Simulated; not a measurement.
# Run report: BH₃NF₃, molecular dynamics (part 2 of 2)

BH₃NF₃ (disordered cell, 32 atoms in the cell); DFT PBE-D3(BJ), scalar-relativistic, plane waves, PAW, no spin polarisation; cutoff 420 eV, 1×1×1 k-mesh, Fermi–Dirac smearing of 0.02 eV. It belongs to a series of runs on one base structure; here: dynamics from the start.

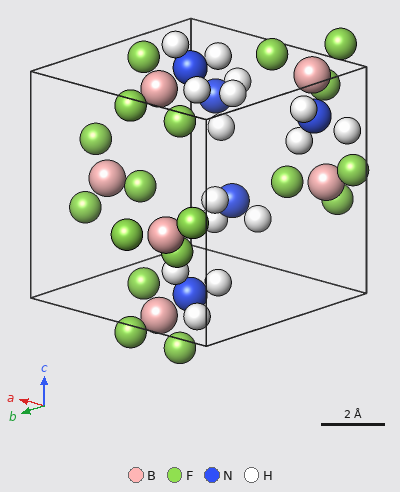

Fig. 1: The geometry at step 150 of the log (spheres-only view of the cell of the calculation, seen at an oblique angle).

```
SCF converged after 8 iterations
Free energy (F): -12069.420234 eV
Harris-Foulkes:  -12069.420234 eV  (|F-HF|=2.84e-9)
Internal energy: -12069.420234 eV  (E = F + TS)
E sigma→0 (E₀):  -12069.420234 eV
Fermi energy:    0.624704 eV
--- Per-component energies (eV) ---
  E_band       = -1386.642637
  E_kinetic    = 3358.318294
  E_local      = -13437.278540  (includes V_loc(G=0)·N_el)
  E_nonlocal   = 1127.901109
  E_hartree    = 5132.854792
  E_xc         = -1422.103365
  E_vxc        = -1807.690877  (∫ρ·V_xc dr)
  E_paw        = -3240.886941  (= ΣΔE_a)
  E_vpaw       = -893.612151  (= ΣTr[D̂ρ^β])
  E_aug_tail   = 0.009979  (compensation charges beyond the density's cutoff)
  E_ewald      = -3587.131165
  E_disp       = -1.104397  (pairwise vdW)
  E_smearing   = -0.000000  (= −TS)
  E_closure    = -0.000000  (closes the sum)
  Σ components = -12069.420234   (vs F -12069.420234, Δ=0.00e0)
--- Forces (eV/Å), atoms counted from 1 ---
  atom   1  B      1.30328271     0.07599874     0.97446133
  atom   2  F     -0.75287180     0.96160139     0.16587230
  atom   3  F     -0.22099279    -0.36193377     0.09976707
  atom   4  F      0.07704181     0.47051295    -0.81729240
  atom   5  B     -0.63765827     0.01409907    -1.60997565
  atom   6  F      0.09941665     0.20671431     0.32003056
  atom   7  F      1.62396907     0.47044370     1.25989277
  atom   8  F     -1.12103293    -0.21240177     0.19843622
  atom   9  B     -0.40995494    -0.04067183    -1.27903022
  atom  10  F      0.58973919    -0.11941694     0.59785096
  atom  11  F      0.00316956    -0.26709744     1.12255073
  atom  12  F     -0.29604779     0.39098455    -0.49289966
  atom  13  B     -1.25853195    -2.03781280    -0.23775985
  atom  14  F      0.12647219    -0.50302157     0.04123465
  atom  15  F     -0.13495613     1.74525039     0.94510498
  atom  16  F      1.29734575     0.79318127    -0.72055996
  atom  17  N      0.32724697     1.13185255     2.61607521
  atom  18  H     -0.81317988    -1.56531524    -1.27394670
  atom  19  H      1.40855274    -0.26841804    -0.88597657
  atom  20  H     -1.01290907     0.72033709    -0.59083051
  atom  21  N     -0.97191528    -1.60514381     0.23355378
  atom  22  H      0.07657167     0.64314041     0.70020612
  atom  23  H      1.09614161     0.72718233    -0.62929222
  atom  24  H     -0.68220719    -0.83130390    -0.33308347
  atom  25  N     -0.97641716     0.06250098    -0.25843181
  atom  26  H      0.00824725     0.59329907     0.25777404
  atom  27  H      0.45177591    -0.36686574     0.11430655
  atom  28  H      0.78020860    -1.00044100    -0.45459662
  atom  29  N     -1.04016288     0.40910444    -0.21065753
  atom  30  H      0.08868730     0.20263782    -0.13216389
  atom  31  H      0.55250809    -0.52898125     0.91444509
  atom  32  H      0.41840530     0.08996677    -0.63505577
  max |Σ_I F_I| component: 5.57e-5 eV/Å
--- MD trajectory: 300 steps, t = 0.0 → 225.0 fs ---
  final state: T = 337.2 K   F+E_penalty+E_count = -12069.42023387 eV   E_kin = 1.394683 eV
```

Trajectory as extended XYZ (Å, eV, eV/Å), 7 of the 301 frames kept, from step=0 to step=300
```
32
Lattice="7.6289 0.0000 0.0000 0.0000 7.6289 0.0000 0.0000 0.0000 7.6289" Properties=species:S:1:pos:R:3:forces:R:3 step=0 time_fs=0.0 energy=-12070.73890 temperature=484.4
B     1.2915    0.9271   -0.2479   -0.0073   0.1960  -0.0235
F     1.9379   -0.1133   -0.9219    0.0010  -0.0248   0.0068
F     2.2389    1.8392    0.3126   -0.0748  -0.0886  -0.0480
F     0.4383    0.4500    0.7489    0.1140   0.0644  -0.0162
B     4.6182    4.9064    7.2723    0.0174   0.0213  -0.0265
F     4.9288    6.2719    7.2720    0.0140  -0.2683  -0.0267
F     5.5198    4.1567    8.0426   -0.1232   0.1009  -0.1602
F     4.4654    4.3809    5.9877    0.0429   0.0978   0.1496
B     7.3370    4.3881    3.6227   -0.4826   0.4549  -0.0495
F     6.0330    4.3287    3.3698    0.6382  -0.0587   0.0935
F     8.2283    4.3604    2.6397   -0.0982  -0.2034   0.0317
F     7.7652    4.5409    4.8750   -0.0464  -0.2276  -0.1259
B     1.9428    0.0443    3.2667   -0.0589   0.1051   0.0228
F     2.2543    1.2954    3.5918   -0.0460  -0.0615  -0.0318
F     2.8051   -0.6894    2.5793    0.0168  -0.0226  -0.0004
F     0.8003   -0.4724    3.6796    0.0057  -0.0136  -0.0203
N     5.3119    1.3365    2.0167   -0.1810  -0.1519  -0.1870
H     5.8385    2.0842    1.5571   -0.0937  -0.0505   0.0323
H     5.3845    0.5208    1.3908    0.0069   0.2334   0.1847
H     4.3268    1.6291    1.9694    0.2938  -0.0717  -0.0247
N     0.4474    1.7677    6.3061    0.1310  -0.0075   0.1497
H     0.0457    2.6060    6.7389   -0.0258   0.0079  -0.0033
H     1.0789    2.0936    5.5661   -0.0557  -0.0100   0.0594
H    -0.3862    1.2590    5.8091   -0.0725  -0.0397  -0.0839
N     3.1449    4.7762    0.3520   -0.1418   0.0845   0.0040
H     2.8068    3.7986    0.3472    0.0492   0.1480   0.0369
H     3.1590    5.1178    1.3221    0.0138  -0.1230  -0.1436
H     2.4602    5.3683   -0.1466    0.1939  -0.0920   0.0727
N     5.8790    0.7039    4.9940   -0.0695   0.0049  -0.0576
H     5.0658    1.1519    5.4242    0.0048   0.0029   0.0177
H     5.7815    0.8639    3.9694    0.0258  -0.0262   0.1483
H     5.7540   -0.2956    5.1728    0.0081   0.0196   0.0189
32
Lattice="7.6289 0.0000 0.0000 0.0000 7.6289 0.0000 0.0000 0.0000 7.6289" Properties=species:S:1:pos:R:3:forces:R:3 step=50 time_fs=37.5 energy=-12069.54027 temperature=325.5
B     1.3205    0.9020   -0.2959    0.8682   0.0081  -1.3660
F     1.9108   -0.2043   -1.0254   -0.1986   1.1826   0.7679
F     2.2028    1.8710    0.2471    0.8864  -0.5345   0.3604
F     0.5000    0.4301    0.6895   -0.4786  -0.2134   0.3740
B     4.6468    4.9791    7.1739    0.3939  -0.4342   0.4464
F     4.9414    6.3530    7.1390   -0.2503  -0.9306   0.3340
F     5.6795    4.2083    7.8667   -1.3090   0.9671  -0.3378
F     4.4056    4.3974    5.9547    0.1650   0.1421  -0.5440
B     7.3364    4.4269    3.5210    1.4605  -0.4869   0.4226
F     6.0507    4.3679    3.4499   -1.0331   0.2064   0.0027
F     8.1124    4.3465    2.4569    0.0284   0.1470  -0.6577
F     8.0001    4.4312    4.6863   -0.4509   0.1051   0.1460
B     1.8589    0.0316    3.2692    0.3787  -0.4494   0.9537
F     2.3353    1.2253    3.6398   -0.1601  -0.2274  -0.5600
F     2.6331   -0.8170    2.5740   -0.5928   0.5998   0.1702
F     0.7354   -0.3835    3.8574    0.2494   0.0648  -0.7291
N     5.3569    1.2062    1.9331    0.9432   2.1092  -1.5435
H     5.4301    2.0879    1.2929    0.5664  -1.8371   1.0290
H     5.3930    0.3955    1.3037   -0.1167   0.2220   0.0124
H     4.4024    1.3529    2.1765   -1.3470  -0.4681   0.5856
N     0.5486    1.8353    6.2863   -1.2553   0.3122   0.3494
H     0.2607    2.6999    6.7951   -0.0131  -0.6272  -0.3719
H     0.9993    2.1689    5.4382    0.7523  -0.1352   0.0446
H    -0.3555    1.3967    5.8969   -0.3804   0.2032   0.1252
N     3.1446    4.6894    0.2912    2.6136  -3.0271  -0.5333
H     3.2990    3.6612    0.6061   -0.8997   1.7137  -0.7817
H     2.9010    5.1813    1.0919   -0.4351   1.5456   2.1081
H     2.3734    4.7574   -0.3523   -0.3382  -0.0828  -0.5696
N     5.7983    0.8320    5.3200   -0.9773   0.1671   1.6126
H     4.8728    1.2588    5.5251    0.6537   0.3041  -0.5595
H     5.7931    0.5189    4.3672   -0.1012  -0.2257  -0.8286
H     5.6999    0.0276    5.9532    0.3776  -0.3204  -0.4621
32
Lattice="7.6289 0.0000 0.0000 0.0000 7.6289 0.0000 0.0000 0.0000 7.6289" Properties=species:S:1:pos:R:3:forces:R:3 step=100 time_fs=75.0 energy=-12069.41527 temperature=342.2
B     1.3590    0.9111   -0.3624    0.4120   1.5771   0.3576
F     1.9623   -0.1132   -1.0280    0.0444  -0.9520  -0.5573
F     2.4156    1.7613    0.1511   -0.4177  -0.0505   0.1899
F     0.4819    0.5148    0.6416    0.1448   0.0074  -0.0141
B     4.6156    4.9478    7.0031   -0.6253   0.0857  -0.0236
F     4.7593    6.3558    7.0422   -0.5010  -0.6729  -0.5617
F     5.6563    4.4000    7.6604    1.0893  -0.8592   0.8480
F     4.4456    4.2896    5.7651   -0.4957   0.9239   0.7319
B     7.3835    4.3918    3.4517   -1.7597  -0.0932   0.7361
F     6.0195    4.3680    3.4647    1.6989   0.0689  -0.3705
F     8.0816    4.3173    2.3469    0.0487   0.0132  -0.3542
F     8.0024    4.4198    4.6313    0.0345  -0.0182  -0.1818
B     1.8697   -0.0839    3.3917   -1.1551   0.3318  -0.3804
F     2.4768    1.0862    3.4242   -0.4089   0.5299   0.9365
F     2.4007   -0.9383    2.5668    0.6299  -1.3911  -0.5622
F     0.6986   -0.3964    3.9617    0.7957   0.5428   0.0057
N     5.2404    1.1123    2.0305    0.3929   1.4717   1.8322
H     5.2135    2.1583    2.0823   -0.8143  -1.0121   0.4113
H     5.6273    1.0297    1.1455    1.4647  -0.8051  -2.2951
H     4.3447    0.6732    1.9252   -0.9206   0.3930   0.1470
N     0.5484    1.8322    6.2225   -0.4368  -0.7466  -0.7809
H     0.2473    2.7258    6.5525    0.2444   1.1766   0.7919
H     1.0592    2.0198    5.3359   -0.3612  -0.3055   0.6433
H    -0.4830    1.4352    6.0195    0.5792  -0.6796  -0.3932
N     3.2427    4.7168    0.3795   -0.2867  -2.1893  -4.0201
H     3.1724    3.7733    0.7467    0.3305  -0.3621   0.5859
H     3.2665    5.4269    1.0259   -0.1987   1.9713   2.3146
H     2.3715    4.7711   -0.1863    0.5315   0.5378   0.3307
N     5.7273    0.8519    5.5922   -0.9965   1.1703  -0.8193
H     5.0048    1.6112    5.6477    0.5995  -0.6041   0.1609
H     5.7621    0.6785    4.5870    0.3749   0.2494  -0.5431
H     5.2531    0.0080    5.8908   -0.0376  -0.3091   0.8340
32
Lattice="7.6289 0.0000 0.0000 0.0000 7.6289 0.0000 0.0000 0.0000 7.6289" Properties=species:S:1:pos:R:3:forces:R:3 step=150 time_fs=112.5 energy=-12069.36171 temperature=415.2
B     1.4631    0.9823   -0.3582   -0.3037  -0.4074   1.1462
F     1.9544   -0.1252   -1.0371    0.3772   0.2768  -0.4992
F     2.5018    1.7570    0.2988   -0.3140   0.0413  -0.9629
F     0.6984    0.4632    0.7304   -0.5078   0.5489  -0.3403
B     4.5305    4.9104    7.0649    0.7185  -0.2922   0.1069
F     4.4992    6.3004    6.8360    1.0935  -0.0084   0.0681
F     5.6941    4.3706    7.7694   -1.2730   0.8313  -1.0581
F     4.2288    4.2495    5.8838    0.3633  -0.3369   0.0370
B     7.3622    4.2794    3.3045    0.3944   0.1438  -0.0617
F     6.0684    4.1220    3.2786   -0.7347  -0.0710  -0.4092
F     8.0955    4.5191    2.2287   -0.2379  -0.1457  -0.0204
F     7.9565    4.1739    4.4801    0.4690   0.0289   0.3537
B     1.8771   -0.1422    3.3105    0.1801   2.5377  -0.5308
F     2.4406    1.1022    3.4933    0.5647  -1.5840  -0.6122
F     2.2493   -1.0780    2.4534    0.5296   0.3784   0.6768
F     0.7488   -0.1790    3.9493   -1.3283  -1.2076   0.5933
N     5.1840    0.7119    2.1832   -2.7463   1.5461   0.9808
H     5.0137    1.7207    2.4771    0.3392  -1.1764  -0.0673
H     5.8390    0.8483    1.4480    0.8455  -0.2513  -1.1882
H     4.2246    0.5494    1.7381    1.6743  -0.0422   0.2903
N     0.5583    1.8851    6.2914   -0.8504  -1.3255   0.4857
H     0.2512    2.7151    6.7829    0.1095   0.6950  -0.0356
H     1.0005    2.1061    5.4119    0.5762   0.4928  -0.1896
H    -0.4958    1.4555    5.9247    0.5948  -0.1243   0.8720
N     3.2922    4.7869    0.3844   -1.4026  -1.3656   0.4567
H     2.9981    3.7813    0.6051    0.2595   1.3298  -0.3404
H     3.4652    5.2984    1.2472    0.0548  -0.1070   0.3417
H     2.5158    5.3111   -0.0747    0.2904  -0.5015   0.2807
N     5.7772    0.8554    5.6150   -2.0787  -0.8257  -0.2384
H     4.8007    1.1012    5.9654    1.4780   0.3167  -0.0304
H     5.5732    0.8150    4.6013    0.4402   0.0299  -0.0339
H     5.7486   -0.1564    5.8756    0.4248   0.5752  -0.0713
32
Lattice="7.6289 0.0000 0.0000 0.0000 7.6289 0.0000 0.0000 0.0000 7.6289" Properties=species:S:1:pos:R:3:forces:R:3 step=200 time_fs=150.0 energy=-12069.14982 temperature=317.7
B     1.4567    0.9334   -0.2761    0.6036  -0.0453   0.2264
F     1.9901   -0.1066   -1.0541   -0.3873   0.4056   0.4664
F     2.5310    1.7459    0.2474   -0.2655  -0.5046   0.3012
F     0.5511    0.4820    0.7093    0.5825  -0.2741   0.5238
B     4.4494    4.8868    7.0843    1.0827  -1.2518  -1.4105
F     4.5467    6.1529    6.5139   -0.3160  -0.2750   0.7768
F     5.7084    4.5296    7.7409   -1.6373   0.3182  -0.4589
F     4.1015    3.9514    6.0778    0.3551   0.1523   0.3441
B     7.2913    4.2464    3.1315    0.7567   0.0739   1.2690
F     6.0125    4.1449    3.0508   -1.6228  -0.3078   0.0735
F     7.9951    4.6332    2.1221    0.9234   0.3579  -1.5711
F     7.9438    3.9889    4.2633   -0.1129  -0.2054   0.2312
B     1.7641    0.0132    3.2677   -0.0864  -0.4812   0.5971
F     2.5035    1.1222    3.3823   -1.0586  -0.3955   0.1720
F     2.2543   -0.9702    2.5024   -0.3711   0.3492   0.3697
F     0.6233   -0.2136    3.9903    1.4426   0.5854  -1.1284
N     5.1294    0.5105    2.1944   -1.8964  -1.0080  -1.2346
H     5.3625    1.4472    2.3377   -0.6333   2.9279   1.0443
H     6.0370    0.3822    1.8020    0.9928  -1.6497  -1.2844
H     4.3997    0.5728    1.3935    1.6546  -0.2493   1.3685
N     0.5896    1.9245    6.5596   -0.0478   0.8957  -2.1656
H     0.4424    2.7680    7.1378   -0.2486  -0.2938  -0.3259
H     1.0795    2.2597    5.6654   -0.9417  -0.4986   1.3534
H    -0.3721    1.4838    6.2976    0.2415   0.4392  -0.3283
N     3.2396    4.7622    0.5004   -0.1760   1.5960   0.7071
H     2.8326    3.8241    0.6015    0.0492  -0.0546  -0.3415
H     3.6967    4.9813    1.3847   -0.1076  -0.0059   0.5931
H     2.4929    5.5090    0.4116    0.7610  -0.9982  -0.2229
N     5.6747    0.8609    5.5714   -0.1998   0.6144   0.8500
H     4.8249    1.1374    6.0849    0.1091   1.2171  -0.4945
H     5.4651    0.8446    4.5840   -0.2709   0.7232  -0.7179
H     5.4611   -0.0881    5.7494    0.8255  -2.1572   0.4166
32
Lattice="7.6289 0.0000 0.0000 0.0000 7.6289 0.0000 0.0000 0.0000 7.6289" Properties=species:S:1:pos:R:3:forces:R:3 step=250 time_fs=187.5 energy=-12069.56392 temperature=409.2
B     1.3862    0.9641   -0.1646    0.4190   0.4570   0.2061
F     1.8400   -0.0971   -0.9721    0.1350   0.5653   0.6269
F     2.4930    1.7190    0.4878   -1.3227  -0.7145  -1.0932
F     0.5260    0.5018    0.8546    0.2555   0.2538  -0.2581
B     4.3625    4.6708    7.0132    1.8389   0.4457  -0.4358
F     4.2623    5.9529    6.3978    0.1303  -0.8236  -0.0009
F     5.7005    4.5326    7.5694   -1.1140  -0.3281  -0.7266
F     3.9738    3.6108    6.1572    0.3776   0.7035   0.5401
B     7.2784    4.3168    3.0410    0.1235  -0.2394  -0.8566
F     5.9577    4.3324    2.9895    0.1874   0.1216   0.1391
F     8.0261    4.6451    1.9917   -0.3878   0.1380  -0.0628
F     7.9275    3.8387    4.0802   -0.0140  -0.0866   0.7400
B     1.7343   -0.0076    3.3445   -0.9474  -1.1484  -0.4563
F     2.3319    1.1727    3.4307   -0.2698  -0.5147   0.2035
F     2.2358   -1.0009    2.5510   -0.4474   1.2642   1.2546
F     0.5552   -0.2556    4.0167    1.7418   0.3664  -0.9721
N     5.2775    0.2053    2.0133   -2.5423   1.1577  -1.4495
H     5.3841    1.2020    2.3398    0.3864  -1.2058  -0.5667
H     6.1077   -0.1383    1.5447    0.5485   0.3797   0.0280
H     4.5574    0.3222    1.1850    1.5010  -0.3150   1.9616
N     0.4948    1.8820    6.4504    0.5024  -0.1144  -0.8909
H    -0.0526    2.6717    6.8404    0.5082  -0.2064  -0.0009
H     1.0228    2.2381    5.5924   -0.6382  -0.4239   1.4711
H    -0.3172    1.2586    6.0260    0.3124   0.8856   0.1976
N     3.3701    4.7313    0.5909   -1.4912  -0.4595  -0.2354
H     2.8466    3.8403    0.6533    0.2068  -0.0198   0.1584
H     3.7401    4.9544    1.5175    0.1143   0.2803  -0.0999
H     2.6781    5.4379    0.2811    0.1517   0.0121   0.6227
N     5.7289    0.9742    5.5723    0.1714  -0.4616  -2.6130
H     5.0212    1.4259    6.0810   -1.1963   1.0186   1.5230
H     5.2537    0.9301    4.6405    0.8637   0.3127   0.2595
H     5.6565    0.0038    5.7893   -0.1045  -1.3006   0.7865
32
Lattice="7.6289 0.0000 0.0000 0.0000 7.6289 0.0000 0.0000 0.0000 7.6289" Properties=species:S:1:pos:R:3:forces:R:3 step=300 time_fs=225.0 energy=-12069.42023 temperature=337.2
B     1.1862    0.9596   -0.1651    1.3033   0.0760   0.9745
F     1.7525   -0.1456   -0.8409   -0.7529   0.9616   0.1659
F     2.2407    1.7915    0.3592   -0.2210  -0.3619   0.0998
F     0.3864    0.5043    0.9253    0.0770   0.4705  -0.8173
B     4.2117    4.6541    6.9909   -0.6377   0.0141  -1.6100
F     3.9822    5.7878    6.2016    0.0994   0.2067   0.3200
F     5.4935    4.4914    7.3745    1.6240   0.4704   1.2599
F     3.9492    3.5081    6.2132   -1.1210  -0.2124   0.1984
B     7.3558    4.2597    3.0633   -0.4100  -0.0407  -1.2790
F     6.0245    4.2915    3.0147    0.5897  -0.1194   0.5979
F     7.9696    4.5748    1.8977    0.0032  -0.2671   1.1226
F     8.0325    3.8103    4.1211   -0.2960   0.3910  -0.4929
B     1.6501    0.0134    3.3587   -1.2585  -2.0378  -0.2378
F     2.0853    1.2574    3.3807    0.1265  -0.5030   0.0412
F     2.1867   -1.0170    2.6202   -0.1350   1.7452   0.9451
F     0.5440   -0.3684    4.0710    1.2973   0.7932  -0.7206
N     5.2225   -0.1592    2.0159    0.3272   1.1319   2.6161
H     5.3453    0.7670    2.5407   -0.8132  -1.5653  -1.2739
H     6.0609   -0.2728    1.5127    1.4086  -0.2684  -0.8860
H     4.4716   -0.2113    1.3703   -1.0129   0.7203  -0.5908
N     0.4360    2.0088    6.5031   -0.9719  -1.6051   0.2336
H    -0.1308    2.7192    6.9447    0.0766   0.6431   0.7002
H     1.0543    2.4344    5.8532    1.0961   0.7272  -0.6293
H    -0.2902    1.5451    5.9352   -0.6822  -0.8313  -0.3331
N     3.2078    4.7688    0.6510   -0.9764   0.0625  -0.2584
H     2.8214    3.8055    0.7732    0.0082   0.5933   0.2578
H     3.6454    5.0974    1.5165    0.4518  -0.3669   0.1143
H     2.4129    5.4645    0.5601    0.7802  -1.0004  -0.4546
N     5.5262    0.8349    5.7250   -1.0402   0.4091  -0.2107
H     5.1199    1.5137    6.3844    0.0887   0.2026  -0.1322
H     5.0136    1.0891    4.8407    0.5525  -0.5290   0.9144
H     5.0808   -0.0353    6.0776    0.4184   0.0900  -0.6351
```

Results in brief

```json
{"quantity": "outcome", "value": "finished"}
{"quantity": "mean temperature over the second half", "value": "389 K"}
{"quantity": "trajectory", "value": "300 steps, 225 fs"}
{"quantity": "ensemble", "value": "nvt_langevin"}
{"quantity": "temperature in the input", "value": "500.0 K"}
{"quantity": "time step", "value": "0.75 fs"}
{"quantity": "electrons treated", "value": "128"}
{"quantity": "potential energy (free energy of the electrons) (last step)", "value": "−12069.4202 eV"}
{"quantity": "Fermi energy (last step)", "value": "0.625 eV"}
{"quantity": "largest force (length of the vector) (last step)", "value": "2.869 eV/Å"}
{"quantity": "wall time", "value": "10 min"}
{"quantity": "peak memory", "value": "0.57 GiB"}
```

Notes

The k-point mesh may be coarse for a cell of this size, so the results may not be converged. So short a trajectory is not equilibrated. The logged temperature at the start can lie below the typed one, since it is counted over all degrees of freedom.

Hardware used: one thread of Intel Xeon Platinum 8488C (Sapphire Rapids). The host was shared, and the program was a development build.
